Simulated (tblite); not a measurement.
# Run report: CH4F2OSi, geometry relaxation (part 1 of 2)

System: CH4F2OSi, SMILES O[SiH2]C(F)F.
Method: GFN2-xTB geometry optimisation, gas phase (tblite 0.8.0).

It belongs to a series of runs on one base structure; here: H on Si replaced by CHF2.

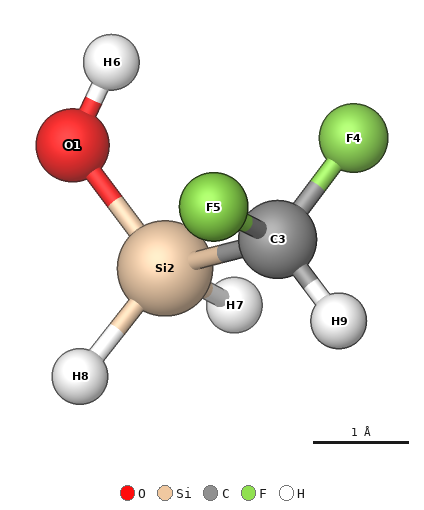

*The input geometry (ball-and-stick view, seen at a tilt; atoms are numbered from 1 in the order of the input).*

Bond lengths as drawn: C–F 1.36 to 1.37 Å, C–H 1.09 Å, C–Si 1.86 Å, H–O 0.97 Å, H–Si 1.48 Å and O–Si 1.67 Å.

### Input file
```
{"job": {"kind": "relax", "xc": "GFN2-xTB", "basis": "xTB"}, "charge": 0, "multiplicity": 1}
O     -1.406000     0.381400     1.222700
Si    -0.740800    -0.290400    -0.150600
C      1.094600    -0.057600    -0.327900
F      1.376100     1.284400    -0.316300
F      1.748800    -0.601700     0.731100
H     -1.021600     1.219300     1.514800
H     -1.453900     0.288800    -1.308700
H     -1.078600    -1.734900    -0.138700
H      1.494900    -0.483300    -1.251500
```

The first line tells a small driver script what to run in tblite; the rest is the geometry in Å.

Machine: 1 CPU thread, shared host.

Command:
```bash
OMP_NUM_THREADS=1 python <driver script> task.json out
```

### What the program printed
```
step      E/eV     max force
  0    -530.00944    3.222
  1    -530.14558    1.163
  2    -530.18144    0.431
  3    -530.19259    0.346
  4    -530.20305    0.310
  5    -530.20823    0.190
  6    -530.21122    0.152
  7    -530.21352    0.179
  8    -530.21629    0.208
  9    -530.21920    0.198
 10    -530.22149    0.146
 11    -530.22272    0.079
 12    -530.22323    0.056
 13    -530.22352    0.047
 14    -530.22372    0.034
 15    -530.22387    0.033
 16    -530.22403    0.041
 17    -530.22415    0.035
 18    -530.22422    0.025
 19    -530.22427    0.024
 20    -530.22436    0.035
 21    -530.22449    0.049
 22    -530.22463    0.042
 23    -530.22472    0.024
 24    -530.22477    0.022
 25    -530.22481    0.028
 26    -530.22487    0.038
 27    -530.22494    0.034
 28    -530.22499    0.016
 29    -530.22502    0.018
 30    -530.22504    0.019
 31    -530.22509    0.031
 32    -530.22516    0.031
 33    -530.22522    0.026
 34    -530.22527    0.023
 35    -530.22532    0.021
 36    -530.22537    0.028
 37    -530.22540    0.022
 38    -530.22543    0.015
 39    -530.22544    0.018
 40    -530.22546    0.023
 41    -530.22551    0.032
 42    -530.22557    0.034
 43    -530.22561    0.017
 44    -530.22562    0.006
```

### Trajectory as extended XYZ (Å, eV, eV/Å), 45 frames, from step=0 to step=44
```
9
Properties=species:S:1:pos:R:3:forces:R:3 step=0 energy=-530.00944
O    -1.4060    0.3814    1.2227    1.1450  -0.1390  -1.1080
Si   -0.7408   -0.2904   -0.1506   -3.1180  -0.3390   0.7380
C     1.0946   -0.0576   -0.3279    0.6700   0.3300   0.0240
F     1.3761    1.2844   -0.3163    0.2710  -0.0900  -0.0280
F     1.7488   -0.6017    0.7311    0.2910   0.0330  -0.0570
H    -1.0216    1.2193    1.5148   -0.2590  -0.3800   0.0240
H    -1.4539    0.2888   -1.3087    0.3880   0.0740   0.1530
H    -1.0786   -1.7349   -0.1387    0.2950   0.4580   0.2290
H     1.4949   -0.4833   -1.2515    0.3160   0.0530   0.0240
9
Properties=species:S:1:pos:R:3:forces:R:3 step=1 energy=-530.14558
O    -1.3896    0.3794    1.2069    0.4850   0.0500  -0.2470
Si   -0.7854   -0.2952   -0.1401   -1.1240  -0.2880  -0.0790
C     1.1042   -0.0529   -0.3275   -0.4540   0.0070   0.0120
F     1.3799    1.2831   -0.3167    0.2850   0.0760  -0.0060
F     1.7530   -0.6013    0.7303    0.3040   0.0200   0.0160
H    -1.0253    1.2139    1.5151   -0.1320  -0.1850   0.0610
H    -1.4483    0.2898   -1.3065    0.1950   0.1440  -0.0260
H    -1.0744   -1.7283   -0.1354    0.1370   0.1220   0.2520
H     1.4995   -0.4825   -1.2512    0.3040   0.0550   0.0170
9
Properties=species:S:1:pos:R:3:forces:R:3 step=2 energy=-530.18144
O    -1.3774    0.3802    1.1997    0.0510  -0.0530   0.1140
Si   -0.8146   -0.3019   -0.1404   -0.2180  -0.1470  -0.3420
C     1.0958   -0.0521   -0.3272   -0.3280  -0.0500   0.0210
F     1.3864    1.2846   -0.3169    0.1420  -0.0600   0.0040
F     1.7599   -0.6008    0.7305    0.0910   0.0880  -0.1230
H    -1.0285    1.2093    1.5165    0.0200   0.0960   0.1380
H    -1.4435    0.2930   -1.3068    0.0510   0.1980  -0.1840
H    -1.0710   -1.7249   -0.1297    0.0260  -0.1660   0.2500
H     1.5064   -0.4813   -1.2508    0.1650   0.0940   0.1220
9
Properties=species:S:1:pos:R:3:forces:R:3 step=3 energy=-530.19259
O    -1.3727    0.3792    1.1992   -0.0020  -0.0420   0.1350
Si   -0.8281   -0.3064   -0.1461    0.0450  -0.0190  -0.2190
C     1.0886   -0.0526   -0.3267   -0.1520  -0.0380  -0.0080
F     1.3907    1.2836   -0.3169    0.0460  -0.0970   0.0070
F     1.7633   -0.5990    0.7282   -0.0140   0.0830  -0.1320
H    -1.0291    1.2098    1.5194    0.0250   0.0620   0.1030
H    -1.4411    0.2974   -1.3102   -0.0130   0.2140  -0.2520
H    -1.0695   -1.7269   -0.1236   -0.0170  -0.2540   0.2340
H     1.5113   -0.4792   -1.2484    0.0820   0.0900   0.1320
9
Properties=species:S:1:pos:R:3:forces:R:3 step=4 energy=-530.20305
O    -1.3672    0.3774    1.2007   -0.0050  -0.0480   0.0550
Si   -0.8417   -0.3108   -0.1551    0.1880   0.0760  -0.0240
C     1.0794   -0.0535   -0.3266    0.0530  -0.0050  -0.0430
F     1.3957    1.2805   -0.3167   -0.0640  -0.0690   0.0050
F     1.7662   -0.5955    0.7231   -0.1050   0.0310  -0.0680
H    -1.0294    1.2108    1.5242    0.0170  -0.0090   0.0490
H    -1.4391    0.3067   -1.3192   -0.0420   0.1860  -0.2450
H    -1.0683   -1.7343   -0.1123   -0.0410  -0.2100   0.2010
H     1.5178   -0.4752   -1.2432   -0.0010   0.0490   0.0700
9
Properties=species:S:1:pos:R:3:forces:R:3 step=5 energy=-530.20823
O    -1.3638    0.3755    1.2021    0.0170  -0.0320  -0.0040
Si   -0.8468   -0.3122   -0.1605    0.1620   0.0640   0.0260
C     1.0751   -0.0541   -0.3273    0.1160   0.0160  -0.0490
F     1.3974    1.2777   -0.3166   -0.1070  -0.0010   0.0020
F     1.7661   -0.5931    0.7192   -0.1200  -0.0220   0.0120
H    -1.0293    1.2110    1.5278    0.0010  -0.0720   0.0100
H    -1.4384    0.3152   -1.3286   -0.0100   0.1180  -0.1480
H    -1.0683   -1.7419   -0.1022   -0.0350  -0.0750   0.1690
H     1.5216   -0.4721   -1.2392   -0.0220   0.0030  -0.0180
9
Properties=species:S:1:pos:R:3:forces:R:3 step=6 energy=-530.21122
O    -1.3617    0.3739    1.2030    0.0310  -0.0470  -0.0580
Si   -0.8465   -0.3120   -0.1634    0.0700   0.0280   0.0100
C     1.0745   -0.0541   -0.3286    0.0880   0.0190  -0.0380
F     1.3964    1.2764   -0.3165   -0.1020   0.0550  -0.0010
F     1.7639   -0.5923    0.7175   -0.0980  -0.0510   0.0630
H    -1.0293    1.2098    1.5300    0.0010  -0.0790   0.0020
H    -1.4381    0.3220   -1.3362    0.0380   0.0490  -0.0390
H    -1.0689   -1.7471   -0.0934   -0.0200   0.0510   0.1420
H     1.5233   -0.4705   -1.2375   -0.0070  -0.0260  -0.0810
9
Properties=species:S:1:pos:R:3:forces:R:3 step=7 energy=-530.21352
O    -1.3599    0.3717    1.2026    0.0390  -0.0380  -0.0690
Si   -0.8444   -0.3113   -0.1656   -0.0120  -0.0110  -0.0370
C     1.0756   -0.0539   -0.3302    0.0320   0.0100  -0.0270
F     1.3936    1.2767   -0.3164   -0.0770   0.0760  -0.0010
F     1.7603   -0.5928    0.7176   -0.0700  -0.0520   0.0740
H    -1.0291    1.2076    1.5316   -0.0020  -0.0840  -0.0030
H    -1.4371    0.3276   -1.3422    0.0790  -0.0050   0.0470
H    -1.0698   -1.7496   -0.0845   -0.0060   0.1360   0.1160
H     1.5244   -0.4699   -1.2381    0.0160  -0.0310  -0.1000
9
Properties=species:S:1:pos:R:3:forces:R:3 step=8 energy=-530.21629
O    -1.3570    0.3683    1.2009    0.0310  -0.0440  -0.0740
Si   -0.8418   -0.3107   -0.1693   -0.0780  -0.0370  -0.0740
C     1.0775   -0.0534   -0.3328   -0.0370  -0.0080  -0.0190
F     1.3886    1.2784   -0.3163   -0.0380   0.0620  -0.0010
F     1.7545   -0.5943    0.7190   -0.0410  -0.0310   0.0500
H    -1.0289    1.2031    1.5336    0.0050  -0.0610   0.0010
H    -1.4342    0.3344   -1.3486    0.1110  -0.0560   0.1160
H    -1.0710   -1.7500   -0.0711    0.0040   0.1910   0.0820
H     1.5261   -0.4697   -1.2406    0.0430  -0.0160  -0.0810
9
Properties=species:S:1:pos:R:3:forces:R:3 step=9 energy=-530.21920
O    -1.3531    0.3634    1.1975    0.0120  -0.0240  -0.0440
Si   -0.8403   -0.3104   -0.1747   -0.0870  -0.0440  -0.0870
C     1.0790   -0.0531   -0.3362   -0.0900  -0.0240  -0.0170
F     1.3822    1.2811   -0.3162   -0.0020   0.0130  -0.0010
F     1.7468   -0.5964    0.7213   -0.0210   0.0060  -0.0020
H    -1.0286    1.1969    1.5359    0.0090  -0.0470  -0.0010
H    -1.4289    0.3413   -1.3541    0.1140  -0.0840   0.1380
H    -1.0724   -1.7473   -0.0539    0.0050   0.1890   0.0410
H     1.5288   -0.4695   -1.2447    0.0600   0.0150  -0.0280
9
Properties=species:S:1:pos:R:3:forces:R:3 step=10 energy=-530.22149
O    -1.3496    0.3590    1.1939   -0.0170  -0.0180  -0.0150
Si   -0.8404   -0.3107   -0.1803   -0.0410  -0.0180  -0.0470
C     1.0791   -0.0533   -0.3395   -0.0980  -0.0270  -0.0190
F     1.3767    1.2833   -0.3162    0.0160  -0.0390  -0.0020
F     1.7398   -0.5979    0.7229   -0.0150   0.0350  -0.0490
H    -1.0282    1.1907    1.5378    0.0190  -0.0200   0.0020
H    -1.4225    0.3457   -1.3565    0.0830  -0.0740   0.0940
H    -1.0736   -1.7419   -0.0390   -0.0070   0.1200   0.0100
H     1.5322   -0.4690   -1.2483    0.0610   0.0410   0.0250
9
Properties=species:S:1:pos:R:3:forces:R:3 step=11 energy=-530.22272
O    -1.3480    0.3564    1.1915   -0.0320   0.0020   0.0160
Si   -0.8414   -0.3111   -0.1836    0.0150   0.0110   0.0050
C     1.0776   -0.0538   -0.3416   -0.0630  -0.0180  -0.0230
F     1.3741    1.2837   -0.3162    0.0110  -0.0540  -0.0040
F     1.7359   -0.5981    0.7228   -0.0170   0.0360  -0.0580
H    -1.0276    1.1870    1.5387    0.0190  -0.0160  -0.0010
H    -1.4176    0.3465   -1.3560    0.0400  -0.0410   0.0220
H    -1.0744   -1.7367   -0.0311   -0.0220   0.0340  -0.0010
H     1.5350   -0.4679   -1.2497    0.0480   0.0460   0.0430
9
Properties=species:S:1:pos:R:3:forces:R:3 step=12 energy=-530.22323
O    -1.3480    0.3556    1.1909   -0.0360   0.0020   0.0190
Si   -0.8419   -0.3111   -0.1846    0.0300   0.0210   0.0400
C     1.0758   -0.0543   -0.3427   -0.0210  -0.0060  -0.0210
F     1.3735    1.2828   -0.3163    0.0010  -0.0360  -0.0060
F     1.7343   -0.5975    0.7217   -0.0160   0.0200  -0.0390
H    -1.0270    1.1854    1.5389    0.0210  -0.0070   0.0030
H    -1.4151    0.3458   -1.3551    0.0140  -0.0170  -0.0220
H    -1.0750   -1.7341   -0.0286   -0.0300  -0.0110  -0.0010
H     1.5370   -0.4667   -1.2494    0.0360   0.0340   0.0270
9
Properties=species:S:1:pos:R:3:forces:R:3 step=13 energy=-530.22352
O    -1.3488    0.3552    1.1910   -0.0300   0.0120   0.0230
Si   -0.8417   -0.3107   -0.1843    0.0170   0.0120   0.0420
C     1.0744   -0.0546   -0.3437    0.0110   0.0040  -0.0140
F     1.3733    1.2817   -0.3164   -0.0060  -0.0060  -0.0070
F     1.7333   -0.5967    0.7204   -0.0100   0.0010  -0.0120
H    -1.0263    1.1845    1.5391    0.0180  -0.0090   0.0040
H    -1.4135    0.3450   -1.3550    0.0040  -0.0070  -0.0370
H    -1.0759   -1.7328   -0.0275   -0.0300  -0.0250  -0.0020
H     1.5387   -0.4654   -1.2488    0.0270   0.0170   0.0020
9
Properties=species:S:1:pos:R:3:forces:R:3 step=14 energy=-530.22372
O    -1.3499    0.3552    1.1915   -0.0230   0.0080   0.0140
Si   -0.8411   -0.3103   -0.1835   -0.0100   0.0000   0.0290
C     1.0736   -0.0548   -0.3446    0.0270   0.0090  -0.0060
F     1.3730    1.2809   -0.3167   -0.0080   0.0190  -0.0070
F     1.7323   -0.5963    0.7193   -0.0020  -0.0120   0.0090
H    -1.0255    1.1837    1.5394    0.0180  -0.0010   0.0100
H    -1.4122    0.3443   -1.3556    0.0050  -0.0070  -0.0300
H    -1.0771   -1.7324   -0.0266   -0.0270  -0.0200  -0.0020
H     1.5405   -0.4642   -1.2484    0.0200   0.0040  -0.0170
9
Properties=species:S:1:pos:R:3:forces:R:3 step=15 energy=-530.22387
O    -1.3512    0.3552    1.1921   -0.0120   0.0130   0.0090
Si   -0.8408   -0.3100   -0.1825   -0.0290  -0.0110   0.0060
C     1.0735   -0.0548   -0.3455    0.0270   0.0090   0.0020
F     1.3724    1.2807   -0.3170   -0.0070   0.0320  -0.0050
F     1.7314   -0.5962    0.7187    0.0070  -0.0160   0.0200
H    -1.0244    1.1829    1.5398    0.0150  -0.0020   0.0130
H    -1.4110    0.3437   -1.3567    0.0090  -0.0120  -0.0150
H    -1.0786   -1.7323   -0.0257   -0.0220  -0.0100  -0.0030
H     1.5423   -0.4632   -1.2485    0.0130  -0.0030  -0.0260
9
Properties=species:S:1:pos:R:3:forces:R:3 step=16 energy=-530.22403
O    -1.3528    0.3555    1.1930   -0.0010   0.0090  -0.0060
Si   -0.8410   -0.3099   -0.1814   -0.0350  -0.0170  -0.0140
C     1.0739   -0.0547   -0.3465    0.0160   0.0060   0.0080
F     1.3717    1.2812   -0.3175   -0.0040   0.0320  -0.0010
F     1.7305   -0.5964    0.7184    0.0130  -0.0120   0.0200
H    -1.0230    1.1820    1.5405    0.0130   0.0030   0.0170
H    -1.4095    0.3428   -1.3581    0.0110  -0.0160   0.0010
H    -1.0807   -1.7323   -0.0246   -0.0170   0.0000  -0.0030
H     1.5445   -0.4621   -1.2491    0.0040  -0.0040  -0.0220
9
Properties=species:S:1:pos:R:3:forces:R:3 step=17 energy=-530.22415
O    -1.3541    0.3559    1.1935    0.0080   0.0120  -0.0140
Si   -0.8418   -0.3100   -0.1807   -0.0210  -0.0150  -0.0230
C     1.0744   -0.0544   -0.3471    0.0030   0.0030   0.0100
F     1.3710    1.2820   -0.3179   -0.0030   0.0180   0.0030
F     1.7300   -0.5967    0.7185    0.0140  -0.0020   0.0110
H    -1.0216    1.1812    1.5415    0.0100  -0.0020   0.0160
H    -1.4080    0.3417   -1.3593    0.0090  -0.0160   0.0080
H    -1.0828   -1.7324   -0.0238   -0.0140   0.0040  -0.0030
H     1.5464   -0.4613   -1.2499   -0.0060  -0.0010  -0.0080
9
Properties=species:S:1:pos:R:3:forces:R:3 step=18 energy=-530.22422
O    -1.3547    0.3564    1.1936    0.0110   0.0080  -0.0210
Si   -0.8426   -0.3104   -0.1806    0.0000  -0.0080  -0.0160
C     1.0748   -0.0542   -0.3473   -0.0060   0.0000   0.0090
F     1.3706    1.2827   -0.3180   -0.0040   0.0020   0.0060
F     1.7301   -0.5969    0.7186    0.0120   0.0060   0.0010
H    -1.0206    1.1809    1.5423    0.0100  -0.0020   0.0150
H    -1.4071    0.3408   -1.3598    0.0040  -0.0120   0.0030
H    -1.0842   -1.7325   -0.0236   -0.0140   0.0010  -0.0020
H     1.5473   -0.4608   -1.2504   -0.0120   0.0040   0.0050
9
Properties=species:S:1:pos:R:3:forces:R:3 step=19 energy=-530.22427
O    -1.3548    0.3569    1.1932    0.0100   0.0100  -0.0200
Si   -0.8432   -0.3108   -0.1807    0.0180  -0.0020  -0.0060
C     1.0749   -0.0540   -0.3471   -0.0090  -0.0010   0.0060
F     1.3704    1.2833   -0.3180   -0.0060  -0.0090   0.0080
F     1.7305   -0.5969    0.7188    0.0080   0.0120  -0.0060
H    -1.0198    1.1806    1.5431    0.0090  -0.0070   0.0100
H    -1.4066    0.3399   -1.3601   -0.0010  -0.0070  -0.0050
H    -1.0854   -1.7326   -0.0237   -0.0140  -0.0020  -0.0010
H     1.5476   -0.4604   -1.2506   -0.0150   0.0070   0.0130
9
Properties=species:S:1:pos:R:3:forces:R:3 step=20 energy=-530.22436
O    -1.3548    0.3580    1.1922    0.0070   0.0070  -0.0180
Si   -0.8437   -0.3115   -0.1811    0.0340   0.0050   0.0080
C     1.0750   -0.0538   -0.3468   -0.0100  -0.0020   0.0030
F     1.3698    1.2839   -0.3178   -0.0090  -0.0190   0.0100
F     1.7312   -0.5967    0.7189    0.0040   0.0160  -0.0120
H    -1.0184    1.1801    1.5445    0.0100  -0.0090   0.0060
H    -1.4057    0.3384   -1.3607   -0.0080  -0.0010  -0.0160
H    -1.0875   -1.7328   -0.0237   -0.0120  -0.0060   0.0010
H     1.5476   -0.4598   -1.2507   -0.0170   0.0090   0.0180
9
Properties=species:S:1:pos:R:3:forces:R:3 step=21 energy=-530.22449
O    -1.3548    0.3599    1.1901    0.0020   0.0070  -0.0090
Si   -0.8439   -0.3125   -0.1816    0.0430   0.0120   0.0200
C     1.0750   -0.0535   -0.3462   -0.0090  -0.0020  -0.0010
F     1.3686    1.2848   -0.3172   -0.0120  -0.0260   0.0130
F     1.7324   -0.5960    0.7189    0.0000   0.0180  -0.0140
H    -1.0157    1.1790    1.5471    0.0110  -0.0140  -0.0030
H    -1.4043    0.3358   -1.3619   -0.0130   0.0060  -0.0270
H    -1.0914   -1.7331   -0.0237   -0.0060  -0.0070   0.0020
H     1.5476   -0.4584   -1.2507   -0.0160   0.0070   0.0200
9
Properties=species:S:1:pos:R:3:forces:R:3 step=22 energy=-530.22463
O    -1.3549    0.3623    1.1875   -0.0050   0.0020  -0.0010
Si   -0.8434   -0.3137   -0.1821    0.0320   0.0150   0.0230
C     1.0749   -0.0531   -0.3456   -0.0050  -0.0030  -0.0020
F     1.3667    1.2855   -0.3163   -0.0140  -0.0230   0.0140
F     1.7338   -0.5949    0.7188    0.0000   0.0150  -0.0100
H    -1.0120    1.1772    1.5504    0.0150  -0.0140  -0.0100
H    -1.4025    0.3327   -1.3640   -0.0140   0.0080  -0.0300
H    -1.0964   -1.7334   -0.0233    0.0030  -0.0030   0.0020
H     1.5473   -0.4566   -1.2505   -0.0120   0.0020   0.0130
9
Properties=species:S:1:pos:R:3:forces:R:3 step=23 energy=-530.22472
O    -1.3550    0.3639    1.1856   -0.0090   0.0000   0.0060
Si   -0.8425   -0.3142   -0.1823    0.0060   0.0120   0.0110
C     1.0747   -0.0529   -0.3453   -0.0010  -0.0040   0.0000
F     1.3650    1.2856   -0.3154   -0.0120  -0.0100   0.0120
F     1.7346   -0.5939    0.7186    0.0040   0.0080  -0.0020
H    -1.0091    1.1756    1.5525    0.0170  -0.0100  -0.0130
H    -1.4013    0.3307   -1.3660   -0.0090   0.0050  -0.0200
H    -1.0999   -1.7335   -0.0227    0.0100   0.0040   0.0020
H     1.5471   -0.4553   -1.2502   -0.0060  -0.0040   0.0030
```

Time and hardware: the GFN2-xTB geometry optimisation behind this (9 atoms in its input) needed 0.25 s of wall time on one thread of Arm Neoverse N1, with a peak memory of 0.18 GiB. The machine was shared with other jobs, which can slow a run.
